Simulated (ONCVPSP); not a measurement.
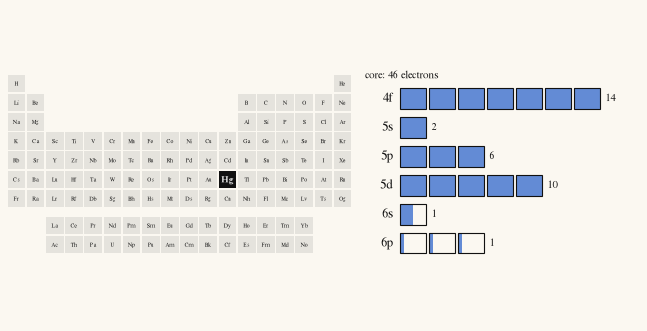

Left, the place of mercury in the periodic table; right, the valence shells of the reference configuration: a box for each of the 2l + 1 orbitals, shaded by the share of the shell that is filled, with the electron count at the right.

Pseudopotential generation: Hg (part 1 of 2)

- system: mercury (Hg, Z = 80), core [Kr] 4d10, reference valence 4f14 5s2 5p6 5d10 6s1 6p1, valence charge 34.
- method: ONCV potential, PBE, fully relativistic, made with ONCVPSP 4.0.1

The input:
```
# ATOM AND REFERENCE CONFIGURATION
# atsym  z   nc   nv     iexc    psfile
  Hg 80.00    9    6        4      upf
#
#   n    l    f
    1    0    2.00
    2    0    2.00
    2    1    6.00
    3    0    2.00
    3    1    6.00
    3    2   10.00
    4    0    2.00
    4    1    6.00
    4    2   10.00
    4    3   14.00
    5    0    2.00
    5    1    6.00
    5    2   10.00
    6    0    1.00
    6    1    1.00
#
# PSEUDOPOTENTIAL AND OPTIMIZATION
# lmax
    3
#
#   l,   rc,      ep,       ncon, nbas, qcut
    0    1.55    0.00    4    7   10.30
    1    1.60    0.00    3    6    9.70
    2    1.85    0.00    3    7    9.90
    3    0.50    0.00    5   10   37.50
#
# LOCAL POTENTIAL
# lloc, lpopt,  rc(5),   dvloc0
    4    5    0.40    4.00
#
# VANDERBILT-KLEINMAN-BYLANDER PROJECTORs
# l, nproj, debl
    0    3    0.25
    1    2    0.60
    2    2    2.90
    3    1    1.60
#
# MODEL CORE CHARGE
# icmod, fcfact, rcfact
    3    3.75    1.35
#
# LOG DERIVATIVE ANALYSIS
# epsh1, epsh2, depsh
   -6.00    5.00    0.04
#
# OUTPUT GRID
# rlmax, drl
    6.00    0.01
#
# TEST CONFIGURATIONS
# ncnf
    4
# nvcnf
#   n    l    f
    6
    4    3   14.00
    5    0    2.00
    5    1    6.00
    5    2   10.00
    6    0    2.00
    6    1    0.00
#
    6
    4    3   14.00
    5    0    2.00
    5    1    6.00
    5    2   10.00
    6    0    1.00
    6    1    0.00
#
    6
    4    3   14.00
    5    0    2.00
    5    1    6.00
    5    2   10.00
    6    0    0.00
    6    1    0.00
#
    6
    4    3   14.00
    5    0    2.00
    5    1    6.00
    5    2    8.00
    6    0    0.00
    6    1    0.00
#
```

Hardware: 1 CPU thread, shared host.

Run as:
```bash
oncvpspr.x < Hg.dat > Hg.out
```

Output (extracts):
```
ONCVPSP  (Optimized Norm-Conservinng Vanderbilt PSeudopotential)
relativistic version 4.0.1

#   n    l    f        energy (Ha)
    1    0    2.00    -3.0520471D+03
    2    0    2.00    -5.4052468D+02
    2    1    6.00    -4.4691575D+02    -5.1850660D+02
    3    0    2.00    -1.2831333D+02
    3    1    6.00    -1.0256125D+02    -1.1841914D+02
    3    2   10.00    -8.2827633D+01    -8.6224525D+01
    4    0    2.00    -2.8274085D+01
    4    1    6.00    -2.0206509D+01    -2.4035420D+01
    4    2   10.00    -1.2577482D+01    -1.3291141D+01
    4    3   14.00    -3.5257739D+00    -3.6798368D+00
    5    0    2.00    -4.4133672D+00
    5    1    6.00    -2.3459177D+00    -3.0168946D+00
    5    2   10.00    -4.1427310D-01    -4.8261233D-01
    6    0    1.00    -3.0764087D-01
    6    1    1.00    -6.8709473D-02    -9.8797165D-02

Reference configufation results
  iterations    27
  all-electron total energy (Ha)   -1.96619349D+04

Begin loop to  construct optimized pseudo wave functions
and semi-local pseudopoentials for all angular momenta

WARNING wellstate: negative energy specified for n= 7 l=  0
WARNING scattering state with energy  0.25000000
WARNING will be used for the first projector

   Wellstate for l =  0  n =  7 kap= -1
     eigenvalue =   0.2500
     asymptotic potential =   0.7500
     half-point radius =  6.6520

Calculating optimized projector #   1

 for l=   0

    Fraction of norm inside rc  0.973010
    Optimizing pswf for qcut=  10.31 a_B^-1,  ecut=  53.18 Ha
    Residual kinetic energy error=  8.16D-08 Ha

    Energy error per electron        Cutoff
         Ha          eV             Ha
         0.01000     0.27211       26.42
         0.00100     0.02721       33.57
         0.00010     0.00272       39.43
         0.00001     0.00027       44.38

Calculating optimized projector #   2

 for l=   0

    Fraction of norm inside rc  0.092546
    Optimizing pswf for qcut=  10.31 a_B^-1,  ecut=  53.18 Ha
    Residual kinetic energy error=  3.86D-08 Ha

    Energy error per electron        Cutoff
         Ha          eV             Ha
         0.01000     0.27211       22.44
         0.00100     0.02721       30.95
         0.00010     0.00272       37.70
         0.00001     0.00027       43.30

Calculating optimized projector #   3

 for l=   0

    Fraction of norm inside rc  0.041574
    Optimizing pswf for qcut=  10.31 a_B^-1,  ecut=  53.18 Ha
    Residual kinetic energy error=  1.94D-08 Ha

    Energy error per electron        Cutoff
         Ha          eV             Ha
         0.01000     0.27211       19.13
         0.00100     0.02721       28.63
         0.00010     0.00272       36.14
         0.00001     0.00027       42.05

Calculating optimized projector #   1

 for l=   1

    Fraction of norm inside rc  0.916822
    Optimizing pswf for qcut=   9.70 a_B^-1,  ecut=  47.00 Ha
    Residual kinetic energy error=  1.77D-07 Ha

    Energy error per electron        Cutoff
         Ha          eV             Ha
         0.01000     0.27211       18.15
         0.00100     0.02721       28.96
         0.00010     0.00272       35.33
         0.00001     0.00027       40.14

Calculating optimized projector #   2

 for l=   1

    Fraction of norm inside rc  0.021310
    Optimizing pswf for qcut=   9.70 a_B^-1,  ecut=  47.00 Ha
    Residual kinetic energy error=  2.14D-08 Ha

    Energy error per electron        Cutoff
         Ha          eV             Ha
         0.01000     0.27211        8.00
         0.00100     0.02721       13.98
         0.00010     0.00272       29.09
         0.00001     0.00027       35.81

Calculating optimized projector #   1

 for l=   1

    Fraction of norm inside rc  0.955682
    Optimizing pswf for qcut=   9.70 a_B^-1,  ecut=  47.00 Ha
    Residual kinetic energy error=  1.20D-07 Ha

    Energy error per electron        Cutoff
         Ha          eV             Ha
         0.01000     0.27211       14.28
         0.00100     0.02721       20.07
         0.00010     0.00272       33.01
         0.00001     0.00027       38.72

Calculating optimized projector #   2

 for l=   1

    Fraction of norm inside rc  0.035392
    Optimizing pswf for qcut=   9.70 a_B^-1,  ecut=  47.00 Ha
    Residual kinetic energy error=  3.16D-08 Ha

    Energy error per electron        Cutoff
         Ha          eV             Ha
         0.01000     0.27211       10.52
         0.00100     0.02721       14.52
         0.00010     0.00272       27.45
         0.00001     0.00027       35.62

   Wellstate for l =  2  n =  7 kap= -3
     eigenvalue =   2.4857
     asymptotic potential =   2.9857
     half-point radius =  3.4799

Calculating optimized projector #   1

 for l=   2

    Fraction of norm inside rc  0.757343
    Optimizing pswf for qcut=   9.89 a_B^-1,  ecut=  48.94 Ha
    Residual kinetic energy error=  2.56D-09 Ha

    Energy error per electron        Cutoff
         Ha          eV             Ha
         0.01000     0.27211       16.99
         0.00100     0.02721       21.84
         0.00010     0.00272       25.86
         0.00001     0.00027       29.13

Calculating optimized projector #   2

 for l=   2

    Fraction of norm inside rc  0.123799
    Optimizing pswf for qcut=   9.89 a_B^-1,  ecut=  48.94 Ha
    Residual kinetic energy error=  1.54D-09 Ha

    Energy error per electron        Cutoff
         Ha          eV             Ha
         0.01000     0.27211       17.07
         0.00100     0.02721       22.05
         0.00010     0.00272       26.39
         0.00001     0.00027       30.07

   Wellstate for l =  2  n =  7 kap=  2
     eigenvalue =   2.4174

Calculating optimized projector #   1

 for l=   2

    Fraction of norm inside rc  0.791076
    Optimizing pswf for qcut=   9.89 a_B^-1,  ecut=  48.94 Ha
    Residual kinetic energy error=  2.08D-09 Ha

    Energy error per electron        Cutoff
         Ha          eV             Ha
         0.01000     0.27211       18.18
         0.00100     0.02721       23.30
         0.00010     0.00272       27.77
         0.00001     0.00027       31.44

Calculating optimized projector #   2

 for l=   2

    Fraction of norm inside rc  0.129625
    Optimizing pswf for qcut=   9.89 a_B^-1,  ecut=  48.94 Ha
    Residual kinetic energy error=  1.03D-09 Ha

    Energy error per electron        Cutoff
         Ha          eV             Ha
         0.01000     0.27211       18.04
         0.00100     0.02721       23.36
         0.00010     0.00272       28.22
         0.00001     0.00027       32.40

Calculating optimized projector #   1

 for l=   3

    Fraction of norm inside rc  0.606874
    Optimizing pswf for qcut=  37.53 a_B^-1,  ecut= 704.43 Ha
    Residual kinetic energy error=  1.96D-06 Ha

    Energy error per electron        Cutoff
         Ha          eV             Ha
         0.01000     0.27211      495.26
         0.00100     0.02721      568.75
         0.00010     0.00272      626.08
         0.00001     0.00027      670.75

Calculating optimized projector #   1

 for l=   3

    Fraction of norm inside rc  0.618251
    Optimizing pswf for qcut=  37.53 a_B^-1,  ecut= 704.43 Ha
    Residual kinetic energy error=  2.18D-06 Ha

    Energy error per electron        Cutoff
         Ha          eV             Ha
         0.01000     0.27211      498.42
         0.00100     0.02721      571.33
         0.00010     0.00272      628.21
         0.00001     0.00027      672.55

Construct Vanderbilt / Kleinmman-Bylander projectors

B matrix Hermiticity error, ll=  0  kap= -1
   1   2    8.1161D-04
   1   3   -6.0222D-04
   2   3    2.5719D-05

  Orthonormal projector coefficients  5.1879E+01  1.5544E+01  1.0256E+00

B matrix Hermiticity error, ll=  1  kap= -2
   1   2    2.1121D-04

  Orthonormal projector coefficients  3.6288E+01  1.7142E+00

B matrix Hermiticity error, ll=  1  kap=  1
   1   2    3.5224D-04

  Orthonormal projector coefficients  4.0359E+01  1.8199E+00

B matrix Hermiticity error, ll=  2  kap= -3
   1   2   -3.7848D-04

  Orthonormal projector coefficients  2.2475E+01  1.3079E+00

B matrix Hermiticity error, ll=  2  kap=  2
   1   2   -4.0157D-04

  Orthonormal projector coefficients  2.3404E+01  1.3907E+00

 Orthonormal scalar projector coefficients, l =  1
  3.7530E+01  1.7811E+00  8.3511E-02  1.6475E-04

 Orthonormal spin-orbit projector coefficients, l =  1
 -4.6341E+00  1.7263E+00  1.2693E-01 -3.6228E-03

 Orthonormal scalar projector coefficients, l =  2
  2.2839E+01  1.3457E+00  3.2486E-03  2.2153E-06

 Orthonormal spin-orbit projector coefficients, l =  2
 -5.8833E-01  1.6031E-01  2.3110E-02 -4.5102E-05

 Orthonormal scalar projector coefficients, l =  3
 -3.8707E+01 -2.9587E-05

 Orthonormal spin-orbit projector coefficients, l =  3
  2.4963E-01 -1.5292E-03

Model core correction analysis
  based on d2Exc/dn_idn_j

d2excae - all-electron derivatives

   -2.750794D-02   -9.197927D-03   -6.373313D-03   -2.663679D-03
   -7.684024D-04   -2.547243D-04
   -9.197891D-03   -2.329299D-02   -1.975106D-02   -1.033307D-02
   -1.429858D-03   -5.656215D-04
   -6.373299D-03   -1.975109D-02   -1.876883D-02   -1.221080D-02
   -1.959373D-03   -6.120570D-04
   -2.663679D-03   -1.033311D-02   -1.221081D-02   -1.306450D-02
   -7.178846D-03   -2.797599D-03
   -7.684030D-04   -1.429850D-03   -1.959318D-03   -7.178533D-03
   -1.866802D-02   -1.356594D-02
   -2.547246D-04   -5.656235D-04   -6.120385D-04   -2.797148D-03
   -1.356452D-02   -2.005511D-02

d2excps - pseudofunction derivatives with no core correction

   -6.061258D-02   -1.728887D-02   -1.133877D-02   -3.422757D-03
   -1.495143D-03   -4.826264D-04
   -1.728886D-02   -3.042528D-02   -2.636539D-02   -1.447539D-02
   -1.844668D-03   -7.362604D-04
   -1.133880D-02   -2.636548D-02   -2.509493D-02   -1.688034D-02
   -2.637697D-03   -8.009795D-04
   -3.422765D-03   -1.447550D-02   -1.688038D-02   -1.821454D-02
   -9.667947D-03   -3.722733D-03
   -1.495157D-03   -1.844619D-03   -2.637478D-03   -9.667181D-03
   -2.457529D-02   -1.776185D-02
   -4.826307D-04   -7.362636D-04   -8.009129D-04   -3.721516D-03
   -1.775974D-02   -2.558495D-02

rms 2nd derivative error    6.826179E-03

rmatch, rhocmatch    0.5728   78.7312

Teter function model core charge with specified parameters

d2excps - pseudofunction derivatives with core correction

   -4.465269D-02   -1.367628D-02   -9.224636D-03   -2.997261D-03
   -1.130265D-03   -3.779686D-04
   -1.367622D-02   -2.745614D-02   -2.444872D-02   -1.396578D-02
   -1.574134D-03   -6.469485D-04
   -9.224608D-03   -2.444876D-02   -2.387606D-02   -1.657925D-02
   -2.460240D-03   -7.422394D-04
   -2.997256D-03   -1.396585D-02   -1.657928D-02   -1.816673D-02
   -9.617032D-03   -3.705980D-03
   -1.130267D-03   -1.574073D-03   -2.460018D-03   -9.616266D-03
   -2.455049D-02   -1.775381D-02
   -3.779696D-04   -6.469470D-04   -7.421711D-04   -3.704763D-03
   -1.775170D-02   -2.558227D-02

rms 2nd derivative error    4.227303E-03

Pseudoatom total energy -626.921213

Diagnostic tests using Vanderbilt-Kleinman-Bylander pseudopotentials
  relativistic with J = L +/- 1/2 projectors

   l  kap   rcore       rmatch      e in        delta e    norm test   slope test

   0  -1   1.5555572   1.6027872  -4.4133672   0.0000050   1.0003284   1.0003034
   0  -1   1.5555572   1.6027872  -0.3076409   0.0000043   1.0000487   1.0000459
   0  -1   1.5555572   1.6027872   0.2500000   0.0000139   1.0003282   1.0003282

   1  -2   1.6027872   1.6514513  -2.3459177  -0.0000037   1.0002144   1.0002215
   1   1   1.6027872   1.6514513  -3.0168946   0.0000033   1.0002628   1.0002518
   1  -2   1.6027872   1.6514513  -0.0687095   0.0000026   1.0000626   1.0000452
   1   1   1.6027872   1.6514513  -0.0987972   0.0000097   1.0000926   1.0000714

   2  -3   1.8502372   1.9064144  -0.4142731  -0.0000029   1.0001082   1.0001324
   2   2   1.8502372   1.9064144  -0.4826123   0.0000044   1.0001238   1.0001258
   2  -3   1.8502372   1.9064144   2.4857269   0.0000773   1.0002721   1.0002721
   2   2   1.8502372   1.9064144   2.4625049   0.0000832   1.0002615   1.0002615

   3  -4   0.5021895   0.5174370  -3.5257739  -0.0000099   1.0000303   1.0003500
   3   3   0.5021895   0.5174370  -3.6798368   0.0035323   1.0001752   0.9991363

Diagnostic tests using Vanderbilt-Kleinman-Bylander pseudopotentials
  relativistic with scalar and spin-orbit non-local projectors

   l  kap   rcore       rmatch      e in        delta e    norm test   slope test

   0  -1   1.5555572   1.6027872  -4.4133672   0.0000050   1.0003284   1.0003034
   0  -1   1.5555572   1.6027872  -0.3076409   0.0000043   1.0000487   1.0000459
   0  -1   1.5555572   1.6027872   0.2500000   0.0000139   1.0003282   1.0003282

   1  -2   1.6027872   1.6514513  -2.3459177   0.0001791   1.0002727   1.0003374
   1   1   1.6027872   1.6514513  -3.0168946  -0.0003346   1.0000787   0.9999914
   1  -2   1.6027872   1.6514513  -0.0687095   0.0000031   1.0000756   1.0000466
   1   1   1.6027872   1.6514513  -0.0987972  -0.0000066   0.9999088   1.0000760

   2  -3   1.8502372   1.9064144  -0.4142731  -0.0004983   1.0002735   0.9995547
   2   2   1.8502372   1.9064144  -0.4826123  -0.0005087   1.0003020   0.9996570
   2  -3   1.8502372   1.9064144   2.4857269  -0.0000950   1.0001649   1.0001649
   2   2   1.8502372   1.9064144   2.4625049  -0.0000333   1.0001743   1.0001743

   3  -4   0.5021895   0.5174370  -3.5257739  -0.0000040   1.0000304   1.0003517
   3   3   0.5021895   0.5174370  -3.6798368   0.0035382   1.0001754   0.9991380

Ghost test for J = L + 1/2

 Testing for bound ghosts
   n   l    E NL Schr. Eq   E Basis Diag.   E Cutoff

       0                      -84.715731    109.63  WARNING - GHOST(-)
   1   0       -4.413362       -4.413307    109.63
   2   0       -0.307637       -0.269173    109.63

       1                      -41.175713     61.10  WARNING - GHOST(-)
   2   1       -2.345921       -2.345818     61.10
   3   1       -0.068707        0.072071     61.10

       2                       -7.287296     75.60  WARNING - GHOST(-)
   3   2       -0.414276       -0.413716     75.60

   4   3       -3.525784       -3.497817   1955.28

 Testing for highly-localized positive-energy ghosts
       l    <radius>/rc     E Basis Diag.   E Cutoff

       0        0.200995        8.293924    109.63  WARNING - GHOST(+)

Ghost test for J = L - 1/2

 Testing for bound ghosts
   n   l    E NL Schr. Eq   E Basis Diag.   E Cutoff

       0                      -84.715731    109.63  WARNING - GHOST(-)
   1   0       -4.413362       -4.413307    109.63
   2   0       -0.307637       -0.269173    109.63

       1                      -36.020881     61.10  WARNING - GHOST(-)
   2   1       -3.016891       -3.016572     61.10
   3   1       -0.098787       -0.001314     61.10

       2                       -6.039949     75.60  WARNING - GHOST(-)
   3   2       -0.482608       -0.482248     75.60

   4   3       -3.676304       -3.650861   1955.28

 Testing for highly-localized positive-energy ghosts
       l    <radius>/rc     E Basis Diag.   E Cutoff

       0        0.200995        8.293924    109.63  WARNING - GHOST(+)

Test configuration 0

   n   l kap    f        eae           eps        diff
   1   0  -1  2.0000-3052.04714724
   2   0  -1  2.0000 -540.52467951
   2   1  -2  4.0000 -446.91575349
   2   1   1  2.0000 -518.50659978
   3   0  -1  2.0000 -128.31333308
   3   1  -2  4.0000 -102.56124553
   3   1   1  2.0000 -118.41913694
   3   2  -3  6.0000  -82.82763320
   3   2   2  4.0000  -86.22452515
   4   0  -1  2.0000  -28.27408461
   4   1  -2  4.0000  -20.20650946
   4   1   1  2.0000  -24.03542037
   4   2  -3  6.0000  -12.57748196
   4   2   2  4.0000  -13.29114055
   4   3  -4  8.0000   -3.52577394   -3.52578380   -9.86E-06
   4   3   3  6.0000   -3.67983675   -3.67630449    3.53E-03
   5   0  -1  2.0000   -4.41336722   -4.41336221    5.00E-06
   5   1  -2  4.0000   -2.34591765   -2.34592133   -3.68E-06
   5   1   1  2.0000   -3.01689458   -3.01689129    3.29E-06
   5   2  -3  6.0000   -0.41427310   -0.41427604   -2.94E-06
   5   2   2  4.0000   -0.48261233   -0.48260790    4.43E-06
   6   0  -1  1.0000   -0.30764087   -0.30763652    4.34E-06
   6   1  -2  0.6667   -0.06870947   -0.06870688    2.59E-06
   6   1   1  0.3333   -0.09879716   -0.09878746    9.70E-06

    Total energies and differences
      AE_ref= -1.96619349E+04  AE_tst= -1.96619349E+04  dif=  0.00E+00
      PS_ref= -6.26921213E+02  PS_tst= -6.26921213E+02  dif= -7.96E-13
      PSP excitation error=  7.96E-13

Test configuration 1

   n   l kap    f        eae           eps        diff
   1   0  -1  2.0000-3051.96550466
   2   0  -1  2.0000 -540.44498127
   2   1  -2  4.0000 -446.83609865
   2   1   1  2.0000 -518.42682116
   3   0  -1  2.0000 -128.23319544
   3   1  -2  4.0000 -102.48110248
   3   1   1  2.0000 -118.33902354
   3   2  -3  6.0000  -82.74764042
   3   2   2  4.0000  -86.14455345
   4   0  -1  2.0000  -28.19363270
   4   1  -2  4.0000  -20.12608153
   4   1   1  2.0000  -23.95498399
   4   2  -3  6.0000  -12.49711930
   4   2   2  4.0000  -13.21077232
   4   3  -4  8.0000   -3.44537525   -3.44340144    1.97E-03
   4   3   3  6.0000   -3.59944183   -3.59388849    5.55E-03
   5   0  -1  2.0000   -4.33215610   -4.33182163    3.34E-04
   5   1  -2  4.0000   -2.26405326   -2.26401632    3.69E-05
   5   1   1  2.0000   -2.93535554   -2.93514194    2.14E-04
   5   2  -3  6.0000   -0.33663532   -0.33668696   -5.16E-05
   5   2   2  4.0000   -0.40405960   -0.40409480   -3.52E-05
   6   0  -1  2.0000   -0.25096782   -0.25092602    4.18E-05
   6   1  -2  0.0000   -0.03303554   -0.03303554    0.00E+00
   6   1   1  0.0000   -0.05709050   -0.05709050    0.00E+00

    Total energies and differences
      AE_ref= -1.96619349E+04  AE_tst= -1.96621543E+04  dif= -2.19E-01
      PS_ref= -6.26921213E+02  PS_tst= -6.27140522E+02  dif= -2.19E-01
      PSP excitation error= -1.63E-05

Test configuration 2
```

(Continued in part 2.) Outcome of the run: generated, with a ghost state.

Time and hardware: the ONCVPSP run behind this took 6.2 s (wall time) on one thread (processor not recorded).
